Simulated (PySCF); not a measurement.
Geometry relaxation of CH₁₀BFNOSi₂ (charge −1)

System: CH₁₀BFNOSi₂, charge −1, SMILES CO[BH-](F)N([SiH3])[SiH3].
Method: PBE0-D3(BJ)/ma-def2-SVP geometry optimisation, gas phase (PySCF 2.14.0).

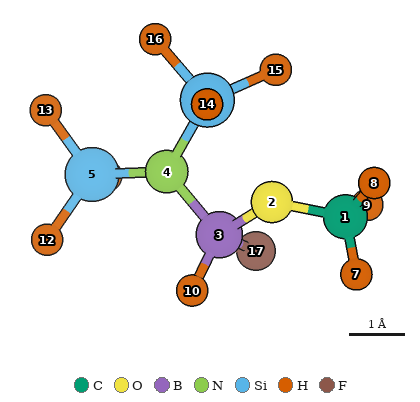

Fig. 1: The structure as given in the input (ball-and-stick view, seen at a tilt; atoms are numbered from 1 in the order of the input).

Summary

```csv
quantity,value
outcome,converged
total energy,−877.021668 hartree
point group,C1
hardware,"1 CPU thread, shared host"
wall time,68 s
peak memory,0.78 GiB
```

Input file
```
{"job": {"xc": "PBE0", "basis": "ma-def2-SVP", "d3": "d3bj", "grid": 1, "kind": "geom"}, "charge": -1, "multiplicity": 1}
C      2.580757     0.318658     0.174027
O      1.308050    -0.115830     0.491788
B      0.449873    -0.792154    -0.542990
N     -0.904265    -0.237425    -0.144100
Si    -2.340841    -0.647413    -0.937433
Si    -0.565039     0.971976     1.045665
H      3.243308    -0.535023    -0.035449
H      2.982345     0.877380     1.028498
H      2.587219     0.972945    -0.709100
H      0.537457    -2.004442    -0.483124
H     -2.477668    -0.132967    -2.323799
H     -2.507786    -2.115790    -1.043750
H     -3.502356    -0.131059    -0.185927
H     -0.158794     0.487157     2.375522
H      0.175258     2.180451     0.634138
H     -1.928418     1.532542     1.312561
F      0.848804    -0.381508    -1.844107
```

The first line tells a small driver script what to run in PySCF; the rest is the geometry in Å.

Launch command:
```bash
OMP_NUM_THREADS=1 python <driver script> task.json out
```

Log
```
step   0  E = -877.01626468  max force = 0.012247
step   1  E = -877.02029658  max force = 0.003679
step   2  E = -877.02070893  max force = 0.000831
step   3  E = -877.02104336  max force = 0.001680
step   4  E = -877.02133891  max force = 0.003611
step   5  E = -877.02156008  max force = 0.001223
step   6  E = -877.02162440  max force = 0.000393
step   7  E = -877.02164962  max force = 0.000614
step   8  E = -877.02165832  max force = 0.000520
step   9  E = -877.02166803  max force = 0.000241
optimisation converged
```

Trajectory as extended XYZ (Å, eV, eV/Å), 10 frames, from step=0 to step=9
```
17
Properties=species:S:1:pos:R:3:forces:R:3 step=0 energy=-23864.82812
C     2.5808    0.3187    0.1740   -0.3247  -0.1132   0.0598
O     1.3080   -0.1158    0.4918    0.0030  -0.1198  -0.2143
B     0.4499   -0.7922   -0.5430    0.1478   0.1272   0.1881
N    -0.9043   -0.2374   -0.1441    0.2573   0.0060  -0.0230
Si   -2.3408   -0.6474   -0.9374    0.0780   0.0253   0.1181
Si   -0.5650    0.9720    1.0457   -0.2374  -0.2697  -0.1500
H     3.2433   -0.5350   -0.0355    0.2395  -0.1432  -0.0406
H     2.9823    0.8774    1.0285    0.1800   0.1272   0.1817
H     2.5872    0.9729   -0.7091    0.0448   0.1543  -0.1954
H     0.5375   -2.0044   -0.4831    0.0883  -0.6298   0.0335
H    -2.4777   -0.1330   -2.3238   -0.0638   0.1427  -0.4040
H    -2.5078   -2.1158   -1.0437   -0.0793  -0.4519  -0.0795
H    -3.5024   -0.1311   -0.1859   -0.4696   0.1607   0.1868
H    -0.1588    0.4872    2.3755    0.1254   0.0058   0.5881
H     0.1753    2.1804    0.6341    0.3296   0.4887  -0.0686
H    -1.9284    1.5325    1.3126   -0.4648   0.2898   0.1517
F     0.8488   -0.3815   -1.8441    0.1459   0.1999  -0.3323
17
Properties=species:S:1:pos:R:3:forces:R:3 step=1 energy=-23864.93784
C     2.6383    0.2327    0.1463    0.0718   0.0034   0.0035
O     1.3548   -0.1578    0.4663    0.0353   0.0433   0.0281
B     0.4718   -0.7713   -0.5530   -0.0047  -0.0555  -0.0657
N    -0.8978   -0.2059   -0.1251    0.0304  -0.0275   0.0971
Si   -2.3514   -0.6612   -0.9013   -0.1575  -0.0119  -0.1021
Si   -0.6475    1.0360    1.0645   -0.0193   0.1892   0.0875
H     3.2993   -0.6359   -0.0660   -0.0280   0.0154   0.0056
H     3.0729    0.7823    1.0030   -0.0042  -0.0197  -0.0278
H     2.6732    0.8937   -0.7421   -0.0033  -0.0196   0.0264
H     0.5370   -2.0218   -0.5527   -0.0341   0.0954  -0.0233
H    -2.5156   -0.1471   -2.3136    0.0187  -0.0181   0.0539
H    -2.5109   -2.1570   -1.0184    0.0454   0.0544   0.0246
H    -3.5703   -0.1625   -0.1644    0.0866  -0.0155   0.0014
H    -0.2112    0.6431    2.4510   -0.0579  -0.0760  -0.0631
H     0.1707    2.2472    0.6882   -0.0513  -0.0646  -0.0632
H    -2.0311    1.6399    1.3086    0.0856  -0.0677  -0.0410
F     0.8420   -0.3030   -1.8631   -0.0136  -0.0251   0.0581
17
Properties=species:S:1:pos:R:3:forces:R:3 step=2 energy=-23864.94906
C     2.6637    0.1875    0.1581   -0.0004   0.0121  -0.0071
O     1.3592   -0.1369    0.4688    0.0329  -0.0109  -0.0082
B     0.4703   -0.7436   -0.5501   -0.0067   0.0120   0.0153
N    -0.9033   -0.1961   -0.1098   -0.0025   0.0107  -0.0154
Si   -2.3521   -0.6634   -0.8919   -0.0095  -0.0059   0.0038
Si   -0.6762    1.0773    1.0488   -0.0292   0.0023   0.0268
H     3.2835   -0.7123   -0.0460   -0.0179  -0.0070   0.0042
H     3.1195    0.7202    1.0142   -0.0051  -0.0165  -0.0145
H     2.7363    0.8417   -0.7332    0.0074  -0.0132   0.0146
H     0.5349   -1.9916   -0.5712   -0.0018   0.0427  -0.0087
H    -2.5258   -0.1510   -2.3013    0.0017  -0.0045   0.0213
H    -2.4801   -2.1600   -1.0026    0.0017   0.0199   0.0012
H    -3.5634   -0.1761   -0.1403    0.0219  -0.0167  -0.0107
H    -0.2552    0.6657    2.4320   -0.0031   0.0336  -0.0177
H     0.1414    2.2704    0.6320   -0.0132  -0.0205   0.0079
H    -2.0583    1.6773    1.2746    0.0267  -0.0260  -0.0213
F     0.8301   -0.2560   -1.8558   -0.0028  -0.0122   0.0086
17
Properties=species:S:1:pos:R:3:forces:R:3 step=3 energy=-23864.95816
C     2.6982    0.0901    0.1780   -0.0321   0.0065  -0.0175
O     1.3645   -0.1121    0.4651    0.0389  -0.0119  -0.0021
B     0.4675   -0.6879   -0.5560   -0.0323   0.0261   0.0154
N    -0.9086   -0.1553   -0.1040   -0.0229   0.0007  -0.0441
Si   -2.3516   -0.6607   -0.8761    0.0864   0.0195   0.0611
Si   -0.7174    1.1446    1.0273    0.0033  -0.0845  -0.0300
H     3.2381   -0.8633   -0.0087   -0.0121  -0.0220   0.0044
H     3.1862    0.5873    1.0370    0.0001  -0.0060   0.0053
H     2.8449    0.7264   -0.7167    0.0154  -0.0005  -0.0040
H     0.5236   -1.9336   -0.6142    0.0183  -0.0158   0.0050
H    -2.5474   -0.1536   -2.2818   -0.0176   0.0038  -0.0179
H    -2.4407   -2.1578   -0.9792   -0.0091  -0.0188  -0.0086
H    -3.5610   -0.2009   -0.1094   -0.0300  -0.0044  -0.0037
H    -0.2933    0.7591    2.4143    0.0098   0.0341   0.0271
H     0.1065    2.3174    0.5823    0.0030   0.0389   0.0153
H    -2.1025    1.7290    1.2248   -0.0362   0.0287   0.0127
F     0.8188   -0.1714   -1.8546    0.0171   0.0057  -0.0183
17
Properties=species:S:1:pos:R:3:forces:R:3 step=4 energy=-23864.96620
C     2.7484   -0.2082    0.2323   -0.0143   0.0112  -0.0510
O     1.3973   -0.0221    0.4224    0.0945  -0.0751   0.1004
B     0.4736   -0.5225   -0.5924   -0.0701   0.0738  -0.0524
N    -0.9024   -0.0230   -0.1007   -0.1383  -0.0147  -0.1372
Si   -2.3316   -0.6407   -0.8180    0.1492   0.0381   0.0777
Si   -0.8029    1.3389    0.9582    0.0635  -0.1857  -0.0489
H     3.0125   -1.2818    0.1106   -0.0262  -0.0094   0.0035
H     3.3043    0.1738    1.1082    0.0075   0.0199   0.0202
H     3.1228    0.3196   -0.6674    0.0425   0.0142  -0.0241
H     0.5121   -1.7619   -0.7384    0.0351  -0.0561   0.0540
H    -2.6173   -0.1655   -2.2174   -0.0291   0.0088  -0.0503
H    -2.3146   -2.1383   -0.8978   -0.0172  -0.0554  -0.0119
H    -3.5374   -0.2563   -0.0091   -0.0772   0.0076   0.0162
H    -0.3642    1.0258    2.3560    0.0173   0.0388   0.0880
H     0.0241    2.4764    0.4534    0.0285   0.1164   0.0108
H    -2.1991    1.8882    1.1063   -0.0884   0.0707   0.0350
F     0.8016    0.0641   -1.8737    0.0226  -0.0031  -0.0300
17
Properties=species:S:1:pos:R:3:forces:R:3 step=5 energy=-23864.97222
C     2.7428   -0.1153    0.2038   -0.0184  -0.0107  -0.0006
O     1.3872   -0.0587    0.4435   -0.0539   0.0026  -0.0441
B     0.4666   -0.5745   -0.5806    0.0369   0.0147   0.0515
N    -0.9094   -0.0527   -0.1128   -0.0024  -0.0003  -0.0231
Si   -2.3446   -0.6441   -0.8364    0.0629   0.0206   0.0281
Si   -0.7751    1.2758    0.9872   -0.0045  -0.0353  -0.0380
H     3.0957   -1.1591    0.0553    0.0054  -0.0177  -0.0039
H     3.2890    0.3021    1.0701    0.0058   0.0022   0.0105
H     3.0402    0.4583   -0.6966    0.0055   0.0071  -0.0147
H     0.5063   -1.8183   -0.6852    0.0084  -0.0436   0.0074
H    -2.6094   -0.1628   -2.2399   -0.0154   0.0016  -0.0202
H    -2.3606   -2.1437   -0.9215   -0.0013  -0.0235  -0.0020
H    -3.5551   -0.2392   -0.0412   -0.0313   0.0053   0.0092
H    -0.3439    0.9426    2.3851    0.0141  -0.0037   0.0272
H     0.0496    2.4346    0.5136    0.0066   0.0372   0.0135
H    -2.1691    1.8413    1.1551   -0.0298   0.0277   0.0193
F     0.8161   -0.0219   -1.8672    0.0113   0.0158  -0.0201
17
Properties=species:S:1:pos:R:3:forces:R:3 step=6 energy=-23864.97397
C     2.7466   -0.1487    0.1952   -0.0099  -0.0012   0.0039
O     1.3925   -0.0432    0.4283    0.0060   0.0188  -0.0061
B     0.4671   -0.5562   -0.5863   -0.0037  -0.0098  -0.0022
N    -0.9077   -0.0282   -0.1181    0.0043   0.0053  -0.0119
Si   -2.3432   -0.6388   -0.8240    0.0202   0.0131   0.0075
Si   -0.7797    1.2980    0.9848    0.0000  -0.0105  -0.0085
H     3.0626   -1.2053    0.0526    0.0011  -0.0090  -0.0016
H     3.3035    0.2533    1.0623    0.0024  -0.0004   0.0030
H     3.0689    0.4101   -0.7067   -0.0014  -0.0002  -0.0032
H     0.5012   -1.8024   -0.6857    0.0027  -0.0159   0.0047
H    -2.6270   -0.1693   -2.2287   -0.0074  -0.0022  -0.0075
H    -2.3469   -2.1397   -0.8995    0.0015  -0.0081   0.0019
H    -3.5530   -0.2399   -0.0219   -0.0097   0.0019   0.0035
H    -0.3408    0.9615    2.3808    0.0043  -0.0043   0.0103
H     0.0424    2.4631    0.5186   -0.0015   0.0117   0.0044
H    -2.1747    1.8614    1.1601   -0.0110   0.0087   0.0099
F     0.8137   -0.0108   -1.8780    0.0023   0.0022  -0.0079
17
Properties=species:S:1:pos:R:3:forces:R:3 step=7 energy=-23864.97466
C     2.7516   -0.2016    0.1744    0.0104  -0.0027   0.0025
O     1.4049   -0.0131    0.3942    0.0013  -0.0005  -0.0001
B     0.4634   -0.5288   -0.6015    0.0123   0.0063  -0.0067
N    -0.9042    0.0148   -0.1272    0.0005   0.0013   0.0002
Si   -2.3430   -0.6229   -0.8004   -0.0316  -0.0067  -0.0144
Si   -0.7799    1.3304    0.9877    0.0055   0.0118   0.0142
H     3.0051   -1.2776    0.0496   -0.0004   0.0073   0.0017
H     3.3255    0.1800    1.0401    0.0010   0.0008  -0.0056
H     3.1137    0.3234   -0.7333   -0.0020  -0.0036   0.0040
H     0.4876   -1.7783   -0.6834   -0.0045   0.0140   0.0039
H    -2.6574   -0.1766   -2.2071    0.0045  -0.0023   0.0059
H    -2.3299   -2.1254   -0.8563    0.0007   0.0091   0.0037
H    -3.5474   -0.2286    0.0144    0.0107   0.0021  -0.0017
H    -0.3210    0.9836    2.3760   -0.0039  -0.0062  -0.0077
H     0.0314    2.5071    0.5288   -0.0045  -0.0082  -0.0025
H    -2.1766    1.8848    1.1854    0.0105  -0.0107  -0.0036
F     0.8006   -0.0045   -1.9050   -0.0104  -0.0118   0.0063
17
Properties=species:S:1:pos:R:3:forces:R:3 step=8 energy=-23864.97489
C     2.7529   -0.1902    0.1563    0.0039  -0.0029  -0.0010
O     1.4059   -0.0101    0.3822    0.0262   0.0141   0.0212
B     0.4598   -0.5371   -0.6017   -0.0122  -0.0127  -0.0261
N    -0.9048    0.0129   -0.1251    0.0024   0.0076   0.0035
Si   -2.3488   -0.6150   -0.7964   -0.0267  -0.0088  -0.0128
Si   -0.7704    1.3194    0.9996    0.0012   0.0106   0.0188
H     3.0147   -1.2651    0.0401   -0.0038   0.0061   0.0018
H     3.3287    0.2043    1.0149   -0.0011  -0.0001  -0.0062
H     3.1053    0.3291   -0.7585   -0.0028  -0.0044   0.0051
H     0.4826   -1.7878   -0.6681   -0.0013   0.0157   0.0006
H    -2.6598   -0.1709   -2.2044    0.0056  -0.0015   0.0065
H    -2.3469   -2.1179   -0.8477   -0.0013   0.0083   0.0017
H    -3.5501   -0.2092    0.0174    0.0130   0.0009  -0.0026
H    -0.3023    0.9588    2.3814   -0.0038  -0.0018  -0.0082
H     0.0353    2.5030    0.5477   -0.0034  -0.0128  -0.0054
H    -2.1660    1.8715    1.2125    0.0107  -0.0110  -0.0046
F     0.7883   -0.0293   -1.9135   -0.0065  -0.0074   0.0077
17
Properties=species:S:1:pos:R:3:forces:R:3 step=9 energy=-23864.97516
C     2.7551   -0.1910    0.1312    0.0017  -0.0053   0.0013
O     1.4106   -0.0043    0.3658    0.0042   0.0124   0.0052
B     0.4537   -0.5413   -0.6036   -0.0075  -0.0094  -0.0057
N    -0.9053    0.0165   -0.1200    0.0011  -0.0003   0.0054
Si   -2.3565   -0.5973   -0.7903   -0.0026  -0.0040  -0.0005
Si   -0.7582    1.3093    1.0187   -0.0022   0.0017   0.0024
H     3.0142   -1.2684    0.0345   -0.0015   0.0007   0.0005
H     3.3396    0.2199    0.9758   -0.0008   0.0000  -0.0024
H     3.0995    0.3090   -0.7971   -0.0015  -0.0016  -0.0002
H     0.4744   -1.7924   -0.6541    0.0007   0.0044  -0.0021
H    -2.6598   -0.1554   -2.2000    0.0027   0.0008   0.0012
H    -2.3728   -2.1002   -0.8353   -0.0024   0.0021  -0.0003
H    -3.5513   -0.1733    0.0226    0.0030   0.0010  -0.0022
H    -0.2753    0.9325    2.3904    0.0002  -0.0002  -0.0016
H     0.0397    2.4991    0.5703    0.0009  -0.0039  -0.0006
H    -2.1522    1.8551    1.2522    0.0030  -0.0017  -0.0005
F     0.7690   -0.0509   -1.9243    0.0010   0.0032   0.0000
```

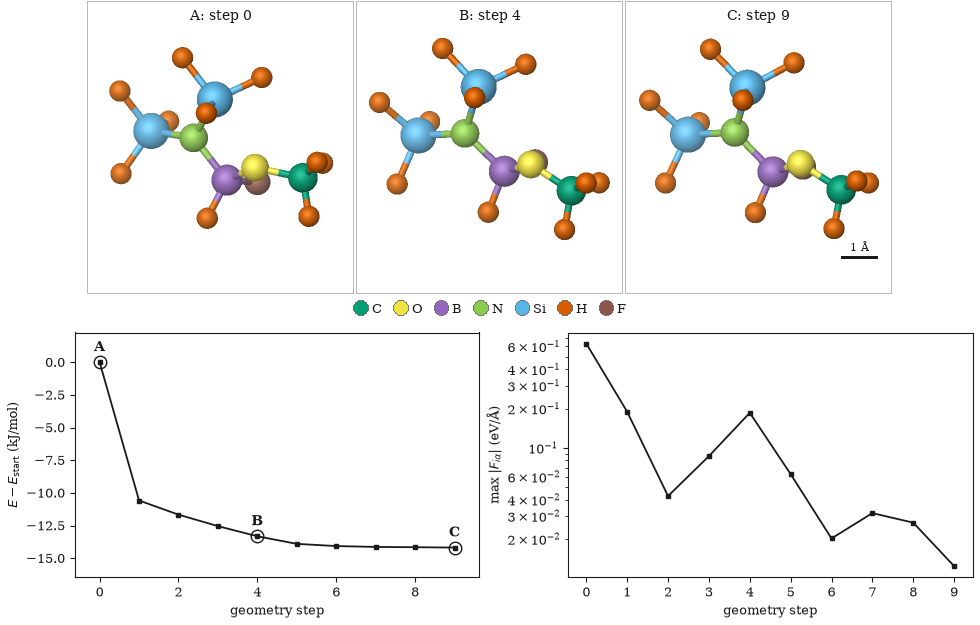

Fig. 2: Frames of the relaxation (ball-and-stick view, seen at a tilt) above the curves, on which the letters mark them (steps are counted from 0).

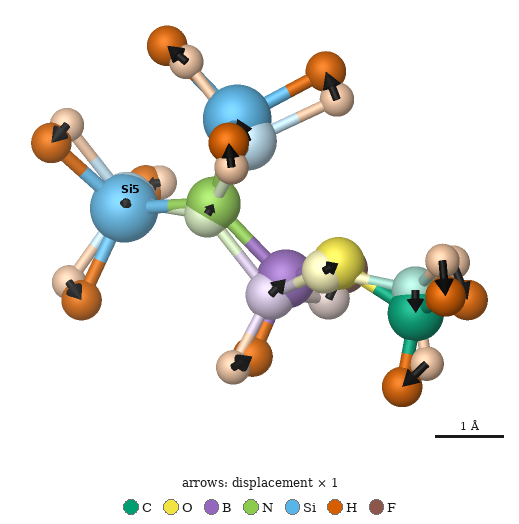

Fig. 3: Start (faint) and end (solid) with the displacements as black arrows, at true length (ball-and-stick view, seen at a tilt). The two geometries are laid on each other by the best rigid fit. H9 moves most after the best rigid fit: 0.61 Å. By element the largest moves are H 0.61 Å, F 0.49 Å, Si 0.37 Å, C 0.34 Å, B 0.33 Å, O 0.25 Å. Among the contacts that change: O2–B3 1.505 → 1.464 Å, B3–H10 1.217 → 1.252 Å, B3–N4 1.517 → 1.547 Å, Si6–H14 1.473 → 1.502 Å. Among the angles that change: B3–N4–Si6 105.2° → 113.6°, N4–Si6–H16 101.9° → 107.0°, H14–Si6–H15 112.5° → 107.5°. After 9 geometry steps the energy has fallen by 14.2 kJ/mol. Largest force component: 0.63 eV/Å at the start, 0.012 eV/Å at the end. (Atoms are counted from 1 in the order of the input.)

Hardware used: one thread of AMD EPYC 9R45. The machine was shared with other jobs.
